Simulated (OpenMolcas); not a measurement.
# BN (SMILES B#N), step by step

Aim: a single-point energy (UHF/STO-3G), then the energy (CASSCF(6,6)/STO-3G), then the energy (CASPT2(6,6)/STO-3G), then the energy (SC-NEVPT2(6,6)/STO-3G), then a single-point energy (MRCI(6,6)/STO-3G) of BN. 

The calculation is run with OpenMolcas 26.06.

2 further runs of the same task are left out: 2 set aside as unsound or not needed.

## Step 1: Starting point

BN: 2 atoms, total charge 0, spin state triplet. As SMILES, `B#N`. The B1–N2 distance was set to 2.220 Å, away from the relaxed value.

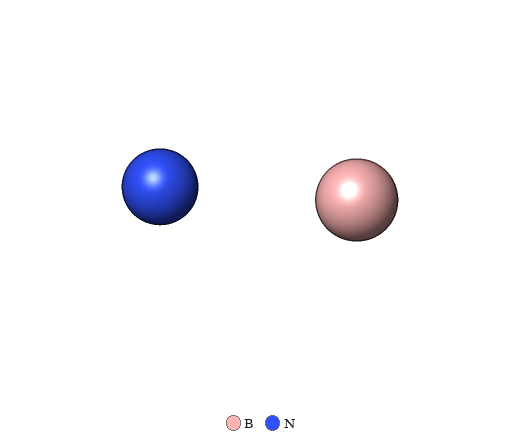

Viewed from a chosen angle; boron pink, nitrogen blue.

## Step 2: A single-point energy at UHF/STO-3G (run 1)

The input, step1.inp:

```
>>> EXPORT MOLCAS_PRINT=2

&GATEWAY
  BasLib
  $CurrDir
  Coord
  2
  angstrom
  B        0.000000       0.000000      -0.951370
  N        0.000000       0.000000       1.268430
  Basis
  STO-3G
  Group
  NoSym

&SEWARD

&SCF
  UHF
  Spin
  3
  Scramble
  0.25
  PrOrbitals
  1 1
```

The basis set STO-3G is read from a file made from the Basis Set Exchange's data (not shown).

On the command line:

```sh
$ export MOLCAS_MEM=1860
$ pymolcas step1.inp > step1.log
```

The log of the run:

```text
--- Start Module: gateway ---
[...]
--- Stop Module: gateway /rc=_RC_ALL_IS_WELL_ ---
--- Start Module: seward ---
[...]
      Basis functions           10
--- Stop Module: seward /rc=_RC_ALL_IS_WELL_ ---
--- Start Module: scf ---
[...]
       Convergence after  51 Iterations
[...]
::    Total SCF energy                                -77.8709614945
[...]
      Total spin, S                                     1.2623273084
[...]
      Total electronic charge=   12.000000
      Total            charge=   -0.000000
[...]
      Dipole Moment (debye):
      Origin of the operator (angstrom)=    0.0000    0.0000    0.2914
                   X= -1.2948E-02               Y=  3.8007E-03               Z= -5.4091E-01           Total=  5.4108E-01
      Quadrupole Moment (debye*angstrom):
[...]
--- Stop Module: scf /rc=_RC_ALL_IS_WELL_ ---
[...]
```

It took 2 s on 1 thread of Arm Neoverse V2, shared host; peak memory 0.37 GiB.

## Step 3: A single-point energy at CASSCF(6,6)/STO-3G (run 2)

The input, step2.inp:

```
* BN CASSCF

&gateway
  baslib=$CurrDir
  coord
  2
  angstrom
  B        0.000000       0.000000      -0.951370
  N        0.000000       0.000000       1.268430
  basis=STO-3G
  group=NoSym

&seward

&rasscf
  fileorb=$CurrDir/step1.UnaOrb
  spin=3
  nactel=6 0 0
  inactive=3
  ras2=6
  orblisting=Nothing
  orbappear=Compact
```

The basis set STO-3G is read from a file made from the Basis Set Exchange's data (not shown).

On the command line:

```sh
$ export MOLCAS_MEM=1860
$ pymolcas step2.inp > step2.log
```

The log of the run:

```text
--- Start Module: gateway ---
[...]
--- Stop Module: gateway /rc=_RC_ALL_IS_WELL_ ---
--- Start Module: seward ---
[...]
      Basis functions           10
--- Stop Module: seward /rc=_RC_ALL_IS_WELL_ ---
--- Start Module: rasscf ---
[...]
      Number of active orbitals                  6
[...]
      Spin quantum number                      1.0
[...]
      Active orbitals                            6
[...]
      Number of CSFs                           189
[...]
      Number of root(s) required                 1
[...]
      Convergence after  9 iterations
[...]
      printout of CI-coefficients larger than  0.05 for root  1
      energy=     -77.914941
      conf/sym  111111     Coeff  Weight
             1  22uu00  -0.88203 0.77798
            13  2uduu0  -0.20298 0.04120
            29  2uudu0   0.11658 0.01359
            30  2uuud0   0.16841 0.02836
            74  20uu20   0.30983 0.09600
            89  uduu02   0.05709 0.00326
[...]
      Natural orbitals and occupation numbers for root  1
      sym 1:   1.925353   1.705515   1.000000   0.997751   0.293311   0.078070
      ************************************************************************************************************************
      *                                                    Final results                                                     *
[...]
::    RASSCF root number  1 Total energy:    -77.91494138
[...]
      Total electronic charge=   12.000000
      Total            charge=   -0.000000
[...]
      Dipole Moment (debye):
      Origin of the operator (angstrom)=    0.0000    0.0000    0.2914
                   X= -5.9323E-06               Y=  3.3421E-06               Z= -8.3120E-01           Total=  8.3120E-01
      Quadrupole Moment (debye*angstrom):
[...]
--- Stop Module: rasscf /rc=_RC_ALL_IS_WELL_ ---
[...]
```

It took 1.5 s on 1 thread of Arm Neoverse V2, shared host; peak memory 0.37 GiB.

## Step 4: A single-point energy at CASPT2(6,6)/STO-3G (run 3)

The input, step3.inp:

```
&GATEWAY
BasLib
$CurrDir
Coord
2
angstrom
B        0.000000       0.000000      -0.951370
N        0.000000       0.000000       1.268430
Basis
STO-3G
Group
NoSym
&SEWARD
&RASSCF
FileOrb
$CurrDir/step2.RasOrb
Spin
3
Nactel
6 0 0
Inactive
3
Ras2
6
OrbListing
Nothing
OrbAppear
Compact
&CASPT2
Imaginary
0.1
Frozen
2
```

The basis set STO-3G is read from a file made from the Basis Set Exchange's data (not shown).

On the command line:

```sh
$ export MOLCAS_MEM=1860
$ pymolcas step3.inp > step3.log
```

The log of the run:

```text
--- Start Module: gateway ---

                                              &GATEWAY

                       available to each process: 1.9 GB of memory, 1 thread

 Basis Set     1 Label: B.STO-3G
 Basis set is read from library:.
 basistype.tbl is not found

 Basis Set     2 Label: N.STO-3G
 Basis set is read from library:.
 basistype.tbl is not found

++    Symmetry information:
      ---------------------

                    Character Table for C1

[... 178 lines left out ...]
      Note: transformation to natural orbitals
[... 11 lines left out ...]
      Natural orbitals and occupation numbers for root  1
[... 20 lines left out ...]
      Final state energy(ies):
[... 60 lines left out ...]
      Natural orbitals for root   1 are written to the RASORB.1 file
[... 71 lines left out ...]
 Compute H0 matrices for state    1
[... 4 lines left out ...]
********************************************************************************
  CASPT2 EQUATION SOLUTION
--------------------------------------------------------------------------------
 Invalid disk address                    -8
 I/O error in DaFile_checkarg
 Unit =                    45

--- Stop Module: caspt2 /rc=-6 ---

.########################.
.# Non-zero return code #.
.########################.

    Timing: Wall=1.30 User=1.06 System=0.24
```

It took 1.5 s on 1 thread of Arm Neoverse V2, shared host; peak memory 0.37 GiB.

The job broke off with an error.

## Step 5: The energy at SC-NEVPT2(6,6)/STO-3G (run 4)

The input, step4.input:

```
* BN NEVPT2
&GATEWAY
BasLib=$CurrDir
Coord
2
angstrom
B        0.000000       0.000000      -0.951370
N        0.000000       0.000000       1.268430
Basis=STO-3G
Group=NoSym
&SEWARD
&RASSCF
FileOrb=$CurrDir/step2.RasOrb
Spin=3
Nactel=6 0 0
Inactive=3
Ras2=6
OrbListing=Nothing
OrbAppear=Compact
&CASPT2
SC-NEVPT2
Frozen=2
```

The basis set STO-3G is read from a file made from the Basis Set Exchange's data (not shown).

On the command line:

```sh
$ export MOLCAS_MEM=1860
$ pymolcas step4.input > step4.log
```

The log of the run:

```text
--- Start Module: gateway ---
[...]
      Basis functions           10
[...]
      Number of active orbitals                  6
[...]
      Spin quantum number                      1.0
[...]
      Active orbitals                            6
[...]
      Number of CSFs                           189
[...]
      Number of root(s) required                 1
[...]
      Convergence after  4 iterations
[...]
      printout of CI-coefficients larger than  0.05 for root  1
      energy=     -77.914941
      conf/sym  111111     Coeff  Weight
             1  22uu00  -0.88203 0.77798
            13  2uduu0  -0.20298 0.04120
            29  2uudu0   0.11658 0.01359
            30  2uuud0   0.16841 0.02836
            74  20uu20   0.30983 0.09600
            89  uduu02   0.05709 0.00326
[...]
      Natural orbitals and occupation numbers for root  1
      sym 1:   1.925353   1.705515   1.000000   0.997751   0.293311   0.078070
      ************************************************************************************************************************
      *                                                    Final results                                                     *
[...]
::    RASSCF root number  1 Total energy:    -77.91494138
[...]
      Total electronic charge=   12.000000
      Total            charge=   -0.000000
[...]
      Dipole Moment (debye):
      Origin of the operator (angstrom)=    0.0000    0.0000    0.2914
                   X= -3.4116E-07               Y=  1.3617E-06               Z= -8.3121E-01           Total=  8.3121E-01
      Quadrupole Moment (debye*angstrom):
[...]
      E2 (Variational):          -0.0069412025
[...]
      E2 (Variational):          -0.0068232299
      Total energy:             -77.9217646098
[...]
      Reference weight:           0.99630
[...]
::    SC-NEVPT2 Root  1     Total energy:    -77.92176461
[...]
```

Run time: 1.6 s. Hardware: 1 thread of Arm Neoverse V2, shared host; peak memory 0.37 GiB.

## Step 6: The energy at MRCI(6,6)/STO-3G (run 5)

The input, step5.input:

```
&gateway
 baslib=$CurrDir
 coord
 2
 angstrom
 B        0.000000       0.000000      -0.951370
 N        0.000000       0.000000       1.268430
 basis=STO-3G
 group=NoSym

&seward

&rasscf
 fileorb=$CurrDir/step2.RasOrb
 spin=3
 nactel=6 0 0
 inactive=3
 ras2=6
 orblisting=Nothing
 orbappear=Compact

&motra
 lumorb
 frozen=2

&guga
 electrons=8
 spin=3
 inactive=1
 active=6
 ciall=1

&mrci
 sdci
```

The basis set STO-3G is read from a file made from the Basis Set Exchange's data (not shown).

On the command line:

```sh
$ export MOLCAS_MEM=1860
$ pymolcas step5.input > step5.log
```

The log of the run:

```text
--- Start Module: gateway ---
[...]
      Basis functions           10
[...]
      Number of active orbitals                  6
[...]
      Spin quantum number                      1.0
[...]
      Active orbitals                            6
[...]
      Number of CSFs                           189
[...]
      Number of root(s) required                 1
[...]
      Convergence after  4 iterations
[...]
      printout of CI-coefficients larger than  0.05 for root  1
      energy=     -77.914941
      conf/sym  111111     Coeff  Weight
             1  22uu00  -0.88203 0.77798
            13  2uduu0  -0.20298 0.04120
            29  2uudu0   0.11658 0.01359
            30  2uuud0   0.16841 0.02836
            74  20uu20   0.30983 0.09600
            89  uduu02   0.05709 0.00326
[...]
      Natural orbitals and occupation numbers for root  1
      sym 1:   1.925353   1.705515   1.000000   0.997751   0.293311   0.078070
      ************************************************************************************************************************
      *                                                    Final results                                                     *
[...]
::    RASSCF root number  1 Total energy:    -77.91494138
[...]
      Dipole Moment (debye):
      Origin of the operator (angstrom)=    0.0000    0.0000    0.2914
                   X= -3.4116E-07               Y=  1.3617E-06               Z= -8.3121E-01           Total=  8.3121E-01
      Quadrupole Moment (debye*angstrom):
[...]
       (But an ACPF correction will be computed)
       USE THE DEFAULT ACPF G-VALUE GFAC=  0.25000000000000000
[...]
                      CI ENERGY:   -77.93574496
[...]
                ACPF CORRECTION:    -0.00059666
[...]
     ACPF CORRECTION:     -0.00059666
[...]
  CI State   1     Total energy:    -77.93574496     QDav:     -0.00080322     QACPF:     -0.00059666
[...]
```

Wall time 2.4 s (1 thread of Arm Neoverse V2, shared host); peak memory 0.37 GiB.

## Step 7: What came out

| quantity | value |
| --- | --- |
| run 1, UHF/STO-3G: total energy | -77.87096 Eh |
| run 1, UHF/STO-3G: dipole moment | 0.54 D |
| run 1, UHF/STO-3G: HOMO energy (highest over α and β) | -5.48 eV |
| run 1, UHF/STO-3G: LUMO energy (lowest over α and β) | 7.16 eV |
| run 1, UHF/STO-3G: ⟨S²⟩ | 2.856 |
| run 2, CASSCF(6,6)/STO-3G: total energy | -77.91494 Eh |
| run 2, CASSCF(6,6)/STO-3G: dipole moment (CASSCF density) | 0.83 D |
| run 4, SC-NEVPT2(6,6)/STO-3G: total energy | -77.92176 Eh |
| run 4, SC-NEVPT2(6,6)/STO-3G: dipole moment (CASSCF density) | 0.83 D |
| run 5, MRCI(6,6)/STO-3G: total energy | -77.93574 Eh |
| run 5, MRCI(6,6)/STO-3G: dipole moment (CASSCF density) | 0.83 D |
| run 3, CASPT2(6,6)/STO-3G | no result (crashed) |

What this shows: ⟨S²⟩ (run 1, UHF/STO-3G) is 2.86 where a pure triplet has 2.00: the reference is spin-contaminated. 1 of the 5 runs did not end normally.
